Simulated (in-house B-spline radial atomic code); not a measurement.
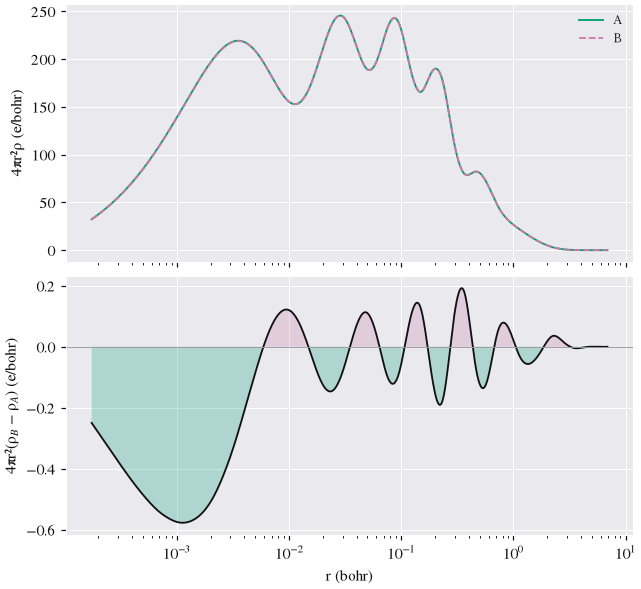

Mc³⁺ (Z = 115, 112 electrons) in [Rn] 5f14 6d10 7s2 was computed by two methods: LDA (PW92); RPBE. Both runs are scalar-relativistic, spin-polarised and spherical. Computed with an in-house B-spline radial code.

The plot shows both radial densities and the radial density of run B less that of run A; on the logarithmic r axis, areas aren't charges.

A is RPBE and B is LDA (PW92).

How do the two densities differ?

B holds 0.074 electrons more than A where the difference is positive (most at r = 0.35 bohr) and as many fewer where it is negative (most at r = 0.0011 bohr), out of 112 electrons.

Time and hardware: two timed runs behind this needed 0.84 s of wall time each, on one thread (processor not recorded).
